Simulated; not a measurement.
**Zn₁₆HCO: geometry relaxation (part 2 of 2)**

Continued. System: Zn₁₆HCO (slab, 19 atoms in the cell). Method: DFT PBE-D3(BJ), scalar-relativistic, plane waves, PAW, no spin polarisation; cutoff 420 eV, 4×4×1 k-mesh, Fermi–Dirac smearing of 0.15 eV. The input holds or restrains some coordinates. It belongs to a series of runs on one base structure; here: start relaxed.

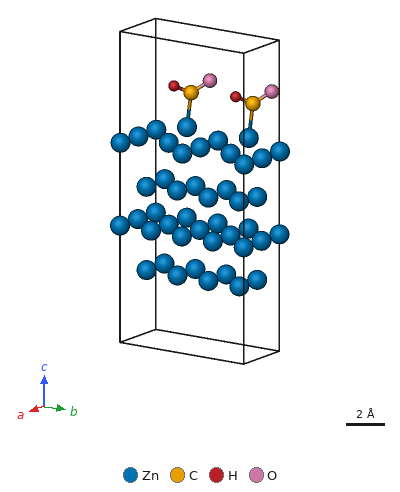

Figure 1. The geometry at step 11 of the log (ball-and-stick view of the 1 × 2 repeat of the cell, with the vacuum cut short, seen slightly off an axis).

**Output, continued**
```
--- Relaxed structure (21 steps of the walk, 19 accepted, 0 SCFs on fresh bases) ---
  F+E_penalty+E_count = -53941.18453622 eV   max|allowed force component| = 4.009e-2 eV/Å
  atoms:
    - { symbol: Zn, position: [-0.1666667, 0.3333333, 0.0515319] }
    - { symbol: Zn, position: [0.33333330000000005, 0.3333333, 0.0515319] }
    - { symbol: Zn, position: [-0.1666667, 0.8333333, 0.0515319] }
    - { symbol: Zn, position: [0.33333330000000005, 0.8333333, 0.0515319] }
    - { symbol: Zn, position: [-0.002162283558511075, 0.0001686468516718356, 0.17373618827192364] }
    - { symbol: Zn, position: [0.49958114446058516, 9.495760173409856e-5, 0.1736320832708299] }
    - { symbol: Zn, position: [-0.001088520931655207, 0.4995866929376779, 0.17525243753394512] }
    - { symbol: Zn, position: [0.4996969538865681, 0.49825430731816844, 0.17364934332599377] }
    - { symbol: Zn, position: [-0.16635404127734263, 0.3341242182058234, 0.2902024576230885] }
    - { symbol: Zn, position: [0.3290470888297672, 0.3345810177405201, 0.2900571594381996] }
    - { symbol: Zn, position: [-0.16587600581807316, 0.829824164058748, 0.2904264044420541] }
    - { symbol: Zn, position: [0.3318638294244087, 0.8323837003081026, 0.28629395678963027] }
    - { symbol: Zn, position: [-0.0022379702502676626, -0.0016211783072073431, 0.40809015947904165] }
    - { symbol: Zn, position: [0.4961975549312697, -0.0011173947678715017, 0.4063365688145374] }
    - { symbol: Zn, position: [-0.0029317871782030824, 0.497545916258065, 0.4308465597828159] }
    - { symbol: Zn, position: [0.4966352240865188, 0.49862209608920216, 0.40750201260669844] }
    - { symbol: C, position: [-0.01256030171089395, 0.5218860799396726, 0.5385095546067413] }
    - { symbol: H, position: [0.18145999811516006, 0.34420801427009573, 0.5657996456760567] }
    - { symbol: O, position: [-0.2096886308211316, 0.7102750361681807, 0.5708761150958134] }
```

**Trajectory as extended XYZ (Å, eV, eV/Å), 11 of the 21 frames kept, from step=1 to step=21**
```
19
Lattice="5.3200 0.0000 0.0000 2.6600 4.6073 0.0000 0.0000 0.0000 19.4054" Properties=species:S:1:pos:R:3:forces:R:3 step=1 energy=-53939.46305
Zn    0.0000    1.5358    1.0000    0.0183   0.0072   0.0599
Zn    2.6600    1.5358    1.0000   -0.0211  -0.0227   0.0624
Zn    1.3300    3.8394    1.0000   -0.0162  -0.0037   0.0956
Zn    3.9900    3.8394    1.0000    0.0201   0.0200   0.0992
Zn    0.0000    0.0000    3.4685    0.0148  -0.0167   0.2100
Zn    2.6600    0.0000    3.4685   -0.0221  -0.0371   0.1984
Zn    1.3300    2.3036    3.4685   -0.0183   0.0144   0.2499
Zn    3.9900    2.3036    3.4685    0.0140   0.0337   0.2070
Zn    0.0000    1.5358    5.9370    0.0421  -0.0149  -0.2913
Zn    2.6600    1.5358    5.9370   -0.0301   0.0549  -0.0779
Zn    1.3300    3.8394    5.9370   -0.0107  -0.0498  -0.1100
Zn    3.9900    3.8394    5.9370   -0.0193  -0.0101  -0.1893
Zn    0.0000    0.0000    8.4054    0.0863   1.0937  -1.0604
Zn    2.6600    0.0000    8.4054   -0.0913   0.0858  -0.5370
Zn    1.3300    2.3036    8.4054   -0.9657  -0.4881  -0.8230
Zn    3.9900    2.3036    8.4054    0.9605  -0.4227  -0.6485
C     2.6205    3.1469    9.8054    0.4912  -2.0249   1.1261
H     3.0119    2.2813   10.3554    1.1913  -1.8302  -0.8501
O     2.3115    3.8303   10.7554   -1.6438   3.6115   2.2790
19
Lattice="5.3200 0.0000 0.0000 2.6600 4.6073 0.0000 0.0000 0.0000 19.4054" Properties=species:S:1:pos:R:3:forces:R:3 step=3 energy=-53940.57610
Zn    0.0000    1.5358    1.0000    0.0235   0.0099   0.1197
Zn    2.6600    1.5358    1.0000   -0.0323  -0.0148   0.1230
Zn    1.3300    3.8394    1.0000   -0.0157  -0.0171   0.1330
Zn    3.9900    3.8394    1.0000    0.0174   0.0168   0.1324
Zn   -0.0050   -0.0075    3.4914   -0.0098  -0.0133  -0.0343
Zn    2.6539   -0.0059    3.5009    0.0094   0.0062  -0.0116
Zn    1.3267    2.3033    3.5076    0.0178   0.0081  -0.0319
Zn    3.9838    2.3030    3.4866   -0.0158  -0.0051  -0.0442
Zn   -0.0003    1.5239    5.7424   -0.0084   0.0007  -0.0986
Zn    2.6527    1.5508    5.8194    0.0051   0.0278  -0.0492
Zn    1.3277    3.8224    5.8305    0.0342  -0.0166  -0.0039
Zn    3.9739    3.8272    5.7842   -0.0244  -0.0174  -0.0509
Zn   -0.0073   -0.0156    8.2609    0.0526   0.1803  -0.2380
Zn    2.6425    0.0205    8.0218   -0.0175  -0.0208  -0.0409
Zn    1.2952    2.2789    8.2596    0.1001   0.0179  -0.0023
Zn    4.0555    2.2851    8.2207    0.1054  -0.0395  -0.4116
C     2.5865    3.0892    9.9255   -0.5636   0.9470   2.0855
H     3.2275    2.2598   10.3852   -0.2812   0.3655  -0.2183
O     2.1836    3.9976   10.7147    0.6027  -1.4360  -1.3567
19
Lattice="5.3200 0.0000 0.0000 2.6600 4.6073 0.0000 0.0000 0.0000 19.4054" Properties=species:S:1:pos:R:3:forces:R:3 step=5 energy=-53940.90558
Zn    0.0000    1.5358    1.0000    0.0326   0.0090   0.0108
Zn    2.6600    1.5358    1.0000   -0.0287  -0.0167   0.0176
Zn    1.3300    3.8394    1.0000   -0.0131  -0.0206   0.0270
Zn    3.9900    3.8394    1.0000    0.0300   0.0208   0.0049
Zn    0.0056   -0.0127    3.3681   -0.0019   0.0104   0.0037
Zn    2.6736   -0.0052    3.4026    0.0106   0.0042  -0.0220
Zn    1.3463    2.3094    3.3829   -0.0009  -0.0020   0.0185
Zn    3.9950    2.3034    3.3587    0.0079  -0.0096   0.0088
Zn    0.0235    1.5239    5.5503    0.0389  -0.0163  -0.0131
Zn    2.6669    1.5534    5.6424   -0.0250  -0.0364  -0.0390
Zn    1.3592    3.8183    5.6984    0.0019   0.0114  -0.0635
Zn    3.9905    3.8324    5.6042    0.0132   0.0408  -0.0766
Zn    0.0323    0.0087    8.0912    0.0891   0.1289  -0.3317
Zn    2.6618    0.0257    7.8443   -0.0158  -0.0117   0.0476
Zn    1.3610    2.3014    8.1263    0.1483   0.0762   0.2576
Zn    4.1008    2.2913    7.8259    0.0061  -0.0322  -0.0396
C     2.4222    3.0414    9.9982   -0.3525   0.1319  -0.0960
H     3.1560    2.2907   10.3804    0.0133  -0.0281   0.1454
O     2.0858    4.0149   10.6428    0.0454  -0.2602   0.1391
19
Lattice="5.3200 0.0000 0.0000 2.6600 4.6073 0.0000 0.0000 0.0000 19.4054" Properties=species:S:1:pos:R:3:forces:R:3 step=7 energy=-53940.98823 accepted=F
Zn    0.0000    1.5358    1.0000    0.0461   0.0096  -0.0557
Zn    2.6600    1.5358    1.0000   -0.0203   0.0021  -0.0342
Zn    1.3300    3.8394    1.0000    0.0126  -0.0246  -0.0285
Zn    3.9900    3.8394    1.0000    0.0256   0.0208  -0.0605
Zn    0.0216   -0.0031    3.3302    0.0055   0.0085   0.0154
Zn    2.6955    0.0040    3.3490    0.0024   0.0099  -0.0009
Zn    1.3646    2.3169    3.3537    0.0073  -0.0016  -0.0012
Zn    4.0140    2.3068    3.3264    0.0035   0.0000   0.0202
Zn    0.0591    1.5340    5.5059    0.0183   0.0126  -0.0617
Zn    2.6852    1.5572    5.5888    0.0005   0.0102  -0.0175
Zn    1.3827    3.8281    5.6336   -0.0095  -0.0135  -0.0042
Zn    4.0237    3.8508    5.5206    0.0255   0.0064  -0.0056
Zn    0.0964    0.0685    7.9075    0.0811  -0.0179  -0.0573
Zn    2.7031    0.0506    7.8142    0.0208   0.0143   0.0428
Zn    1.4310    2.3601    8.2368   -0.0105   0.0025  -0.0812
Zn    4.1503    2.3137    7.7086   -0.0367   0.0834   0.1930
C     2.2679    2.9944   10.0744   -0.5721   0.5740   1.7682
H     2.9773    2.2326   10.5453   -0.1541   0.3591  -0.4336
O     1.8411    3.8956   10.7993    0.5544  -1.0559  -1.1979
19
Lattice="5.3200 0.0000 0.0000 2.6600 4.6073 0.0000 0.0000 0.0000 19.4054" Properties=species:S:1:pos:R:3:forces:R:3 step=9 energy=-53941.07480
Zn    0.0000    1.5358    1.0000    0.0489   0.0124  -0.0618
Zn    2.6600    1.5358    1.0000   -0.0183   0.0058  -0.0437
Zn    1.3300    3.8394    1.0000    0.0141  -0.0243  -0.0417
Zn    3.9900    3.8394    1.0000    0.0279   0.0208  -0.0708
Zn    0.0251    0.0010    3.3260    0.0052   0.0085   0.0084
Zn    2.6998    0.0079    3.3433   -0.0006   0.0084  -0.0061
Zn    1.3687    2.3193    3.3476    0.0040  -0.0026   0.0040
Zn    4.0178    2.3090    3.3216    0.0035   0.0002   0.0112
Zn    0.0617    1.5411    5.4970   -0.0092   0.0302   0.0210
Zn    2.6899    1.5611    5.5800    0.0179   0.0073  -0.0042
Zn    1.3850    3.8288    5.6206   -0.0152  -0.0004  -0.0013
Zn    4.0329    3.8547    5.5067    0.0226  -0.0150  -0.0112
Zn    0.1101    0.0767    7.8534    0.0068  -0.0033  -0.0572
Zn    2.7157    0.0571    7.8146    0.0497   0.0002   0.0220
Zn    1.4252    2.3588    8.2515   -0.0501  -0.0095  -0.0619
Zn    4.1375    2.3332    7.7361   -0.0213   0.0322   0.1025
C     2.1810    2.9311   10.1289   -0.0544   0.1177   0.2693
H     2.9568    2.2253   10.5312   -0.0158  -0.0195   0.0159
O     1.8337    3.8920   10.7747   -0.0180  -0.1701  -0.0951
19
Lattice="5.3200 0.0000 0.0000 2.6600 4.6073 0.0000 0.0000 0.0000 19.4054" Properties=species:S:1:pos:R:3:forces:R:3 step=11 energy=-53941.12993
Zn    0.0000    1.5358    1.0000    0.0440   0.0133  -0.0384
Zn    2.6600    1.5358    1.0000   -0.0073   0.0176  -0.0262
Zn    1.3300    3.8394    1.0000    0.0250  -0.0157  -0.0252
Zn    3.9900    3.8394    1.0000    0.0209   0.0196  -0.0484
Zn    0.0330    0.0146    3.3445    0.0033   0.0064   0.0081
Zn    2.7056    0.0191    3.3482   -0.0018   0.0043   0.0116
Zn    1.3744    2.3267    3.3666   -0.0005  -0.0037   0.0068
Zn    4.0263    2.3175    3.3380    0.0039  -0.0016   0.0103
Zn    0.0686    1.5605    5.5415   -0.0045   0.0016   0.0097
Zn    2.7026    1.5736    5.6018    0.0078  -0.0009  -0.0042
Zn    1.3909    3.8427    5.6294    0.0056   0.0100  -0.0063
Zn    4.0471    3.8649    5.5226    0.0010   0.0019  -0.0016
Zn    0.1141    0.0759    7.8669   -0.0031  -0.0029  -0.0169
Zn    2.7395    0.0663    7.8479    0.0139  -0.0123   0.0151
Zn    1.4261    2.3579    8.3033   -0.0273   0.0014  -0.0363
Zn    4.1253    2.3546    7.8072   -0.0181   0.0060   0.0516
C     1.9815    2.8118   10.2765   -0.0204   0.0762   0.0997
H     2.7500    2.1167   10.7108   -0.0207  -0.0377   0.0263
O     1.5559    3.7370   10.9204   -0.0232  -0.0843  -0.0363
19
Lattice="5.3200 0.0000 0.0000 2.6600 4.6073 0.0000 0.0000 0.0000 19.4054" Properties=species:S:1:pos:R:3:forces:R:3 step=13 energy=-53941.15504
Zn    0.0000    1.5358    1.0000    0.0347   0.0129  -0.0041
Zn    2.6600    1.5358    1.0000    0.0031   0.0242   0.0010
Zn    1.3300    3.8394    1.0000    0.0300  -0.0062   0.0009
Zn    3.9900    3.8394    1.0000    0.0130   0.0160  -0.0150
Zn    0.0372    0.0256    3.3683   -0.0017  -0.0032  -0.0055
Zn    2.7067    0.0273    3.3644    0.0001  -0.0017   0.0071
Zn    1.3754    2.3307    3.3924   -0.0021   0.0002   0.0010
Zn    4.0310    2.3231    3.3625   -0.0021   0.0007  -0.0020
Zn    0.0686    1.5741    5.5952   -0.0025  -0.0007   0.0147
Zn    2.7075    1.5803    5.6302   -0.0012   0.0014  -0.0027
Zn    1.3921    3.8566    5.6407    0.0018   0.0005  -0.0007
Zn    4.0509    3.8724    5.5498   -0.0065  -0.0019   0.0004
Zn    0.0988    0.0656    7.8949   -0.0162  -0.0097   0.0067
Zn    2.7410    0.0600    7.8899   -0.0050  -0.0063  -0.0077
Zn    1.4114    2.3525    8.3415   -0.0316  -0.0186   0.0307
Zn    4.0921    2.3603    7.8927   -0.0111  -0.0125  -0.0181
C     1.7283    2.6567   10.3970    0.1188   0.3443   0.0893
H     2.4919    1.9740   10.8652   -0.1271  -0.0642   0.0196
O     1.2520    3.5671   11.0297    0.0057  -0.2752  -0.1153
19
Lattice="5.3200 0.0000 0.0000 2.6600 4.6073 0.0000 0.0000 0.0000 19.4054" Properties=species:S:1:pos:R:3:forces:R:3 step=15 energy=-53941.16513
Zn    0.0000    1.5358    1.0000    0.0312   0.0114  -0.0027
Zn    2.6600    1.5358    1.0000    0.0010   0.0232   0.0019
Zn    1.3300    3.8394    1.0000    0.0274  -0.0074   0.0019
Zn    3.9900    3.8394    1.0000    0.0099   0.0139  -0.0143
Zn    0.0312    0.0227    3.3681   -0.0020  -0.0013  -0.0032
Zn    2.7007    0.0240    3.3651   -0.0004  -0.0012   0.0036
Zn    1.3685    2.3273    3.3935   -0.0022  -0.0005  -0.0004
Zn    4.0251    2.3200    3.3627   -0.0014  -0.0008   0.0004
Zn    0.0606    1.5699    5.6009   -0.0019  -0.0006   0.0028
Zn    2.6988    1.5755    5.6281   -0.0002   0.0010   0.0031
Zn    1.3836    3.8526    5.6397    0.0010   0.0006   0.0034
Zn    4.0412    3.8680    5.5497   -0.0046  -0.0015   0.0046
Zn    0.0824    0.0570    7.9001   -0.0094  -0.0062   0.0054
Zn    2.7249    0.0517    7.8882   -0.0027  -0.0030  -0.0060
Zn    1.3969    2.3460    8.3490   -0.0156  -0.0101   0.0130
Zn    4.0755    2.3516    7.8917   -0.0089  -0.0074  -0.0094
C     1.6879    2.6338   10.4089    0.0585   0.1862   0.1032
H     2.4145    1.9209   10.8929   -0.0982  -0.0175  -0.0127
O     1.1928    3.5291   11.0462    0.0184  -0.1789  -0.0946
19
Lattice="5.3200 0.0000 0.0000 2.6600 4.6073 0.0000 0.0000 0.0000 19.4054" Properties=species:S:1:pos:R:3:forces:R:3 step=17 energy=-53941.17569
Zn    0.0000    1.5358    1.0000    0.0213   0.0083   0.0024
Zn    2.6600    1.5358    1.0000   -0.0049   0.0195   0.0032
Zn    1.3300    3.8394    1.0000    0.0188  -0.0116   0.0024
Zn    3.9900    3.8394    1.0000    0.0013   0.0069  -0.0123
Zn    0.0139    0.0136    3.3672   -0.0014   0.0012   0.0022
Zn    2.6838    0.0142    3.3675   -0.0020   0.0001  -0.0024
Zn    1.3496    2.3172    3.3956   -0.0008  -0.0016  -0.0016
Zn    4.0084    2.3104    3.3642   -0.0009  -0.0024   0.0028
Zn    0.0378    1.5572    5.6116   -0.0020  -0.0003  -0.0070
Zn    2.6745    1.5617    5.6249   -0.0006  -0.0022   0.0031
Zn    1.3602    3.8404    5.6386   -0.0036   0.0001   0.0016
Zn    4.0146    3.8547    5.5506    0.0005  -0.0014   0.0028
Zn    0.0372    0.0310    7.9107    0.0010  -0.0035  -0.0025
Zn    2.6818    0.0270    7.8820    0.0038   0.0018   0.0030
Zn    1.3540    2.3231    8.3584    0.0056   0.0007  -0.0008
Zn    4.0279    2.3263    7.8890   -0.0057   0.0042   0.0149
C     1.5678    2.5628   10.4326    0.1194  -0.1179   0.0946
H     2.2153    1.7859   10.9433   -0.1287   0.1063  -0.0968
O     1.0742    3.4573   11.0668   -0.0212  -0.0083  -0.0095
19
Lattice="5.3200 0.0000 0.0000 2.6600 4.6073 0.0000 0.0000 0.0000 19.4054" Properties=species:S:1:pos:R:3:forces:R:3 step=19 energy=-53941.18229
Zn    0.0000    1.5358    1.0000    0.0094   0.0033   0.0169
Zn    2.6600    1.5358    1.0000   -0.0087   0.0173   0.0119
Zn    1.3300    3.8394    1.0000    0.0128  -0.0132   0.0099
Zn    3.9900    3.8394    1.0000   -0.0113  -0.0011  -0.0014
Zn   -0.0033    0.0064    3.3751   -0.0009  -0.0020  -0.0005
Zn    2.6653    0.0059    3.3725    0.0005  -0.0007  -0.0016
Zn    1.3310    2.3072    3.4042    0.0006   0.0008  -0.0016
Zn    3.9914    2.3010    3.3735   -0.0012   0.0004  -0.0022
Zn    0.0134    1.5475    5.6347    0.0012  -0.0027  -0.0050
Zn    2.6515    1.5490    5.6344   -0.0032   0.0008   0.0023
Zn    1.3352    3.8310    5.6407    0.0002  -0.0032   0.0015
Zn    3.9905    3.8422    5.5612   -0.0018   0.0010  -0.0007
Zn   -0.0026    0.0032    7.9225    0.0015   0.0020   0.0012
Zn    2.6508    0.0041    7.8933   -0.0068   0.0015  -0.0025
Zn    1.3167    2.3002    8.3654    0.0210   0.0014   0.0124
Zn    3.9803    2.3075    7.9221    0.0074  -0.0021  -0.0154
C     1.3787    2.4425   10.4575    0.0438  -0.0599   0.1712
H     1.9691    1.6345   10.9903   -0.1103   0.1293  -0.1288
O     0.8373    3.3138   11.0880    0.0462  -0.0729  -0.0679
19
Lattice="5.3200 0.0000 0.0000 2.6600 4.6073 0.0000 0.0000 0.0000 19.4054" Properties=species:S:1:pos:R:3:forces:R:3 step=21 energy=-53941.18454
Zn    0.0000    1.5358    1.0000    0.0072   0.0014   0.0146
Zn    2.6600    1.5358    1.0000   -0.0134   0.0152   0.0073
Zn    1.3300    3.8394    1.0000    0.0092  -0.0170   0.0050
Zn    3.9900    3.8394    1.0000   -0.0155  -0.0040  -0.0061
Zn   -0.0111    0.0008    3.3714    0.0004   0.0012   0.0006
Zn    2.6580    0.0004    3.3694    0.0009   0.0005  -0.0010
Zn    1.3231    2.3017    3.4009    0.0003  -0.0001  -0.0010
Zn    3.9837    2.2956    3.3697    0.0011  -0.0007   0.0013
Zn    0.0038    1.5394    5.6315    0.0013  -0.0015  -0.0056
Zn    2.6405    1.5415    5.6287   -0.0010  -0.0011   0.0010
Zn    1.3249    3.8232    5.6359    0.0001  -0.0011   0.0007
Zn    3.9797    3.8350    5.5557    0.0018   0.0014  -0.0005
Zn   -0.0162   -0.0075    7.9192    0.0033   0.0014  -0.0014
Zn    2.6368   -0.0051    7.8851    0.0015   0.0015   0.0008
Zn    1.3079    2.2923    8.3608    0.0168  -0.0004  -0.0269
Zn    3.9684    2.2973    7.9078    0.0012   0.0024   0.0027
C     1.3214    2.4045   10.4500   -0.0401   0.0342   0.0342
H     1.8810    1.5859   10.9796    0.0175  -0.0336  -0.0142
O     0.7738    3.2724   11.0781    0.0073   0.0006  -0.0116
```

The run was set up as follows.

**The input**
```yaml
crystal:
  lattice:
    - [5.32, 0.0, 0.0]
    - [2.66, 4.607255, 0.0]
    - [0.0, 0.0, 19.40544]
  atoms:
    - { symbol: Zn, position: [-0.1666667, 0.3333333, 0.0515319] }
    - { symbol: Zn, position: [0.3333333, 0.3333333, 0.0515319] }
    - { symbol: Zn, position: [-0.1666667, 0.8333333, 0.0515319] }
    - { symbol: Zn, position: [0.3333333, 0.8333333, 0.0515319] }
    - { symbol: Zn, position: [0.0, 0.0, 0.1787375] }
    - { symbol: Zn, position: [0.5, 0.0, 0.1787375] }
    - { symbol: Zn, position: [0.0, 0.5, 0.1787375] }
    - { symbol: Zn, position: [0.5, 0.5, 0.1787375] }
    - { symbol: Zn, position: [-0.1666667, 0.3333333, 0.3059431] }
    - { symbol: Zn, position: [0.3333333, 0.3333333, 0.3059431] }
    - { symbol: Zn, position: [-0.1666667, 0.8333333, 0.3059431] }
    - { symbol: Zn, position: [0.3333333, 0.8333333, 0.3059431] }
    - { symbol: Zn, position: [0.0, 0.0, 0.4331486] }
    - { symbol: Zn, position: [0.5, 0.0, 0.4331486] }
    - { symbol: Zn, position: [0.0, 0.5, 0.4331486] }
    - { symbol: Zn, position: [0.5, 0.5, 0.4331486] }
    - { symbol: C, position: [0.1510584, 0.6830274, 0.5052934] }
    - { symbol: H, position: [0.318576, 0.4951477, 0.5336359] }
    - { symbol: O, position: [0.0188077, 0.8313534, 0.5542487] }
basis:
  ecutwfc: 420.0
kpoints:
  mp_grid: { grid: [4, 4, 1] }
hamiltonian:
  xc: pbe
  dispersion: d3bj
scf:
  occupations: { method: fermi_dirac, width: 0.15 }
  lower_state_search: "off"
relax:
  f_tol: 0.08
  max_steps: 25
  adjacent_minimum: "off"
  constraints: [{ sites: [0, 1, 2, 3] }]
```

Launched with:
```bash
dft run input.yaml --threads 4 --pin off --max-ram 10240MiB --backend cpu --events-out ev --progress --plain --runs-dir out
```

**Summary**

```csv
quantity,value
outcome,converged under the restraints of the input
electrons treated,203
free energy,−53941.1845 eV
Fermi energy,3.827 eV
final volume,475.64 Å³
"largest force (length of the vector) at the end, held atoms and coordinates included",0.063 eV/Å
hardware,"4 threads of Intel Xeon (Sapphire Rapids), 16 GiB of memory available, shared host"
wall time,2.9 min (CPU time 11 min)
peak memory,1.6 GiB
```

**Notes**

The cell holds an odd number of electrons but the run has no spin polarisation.
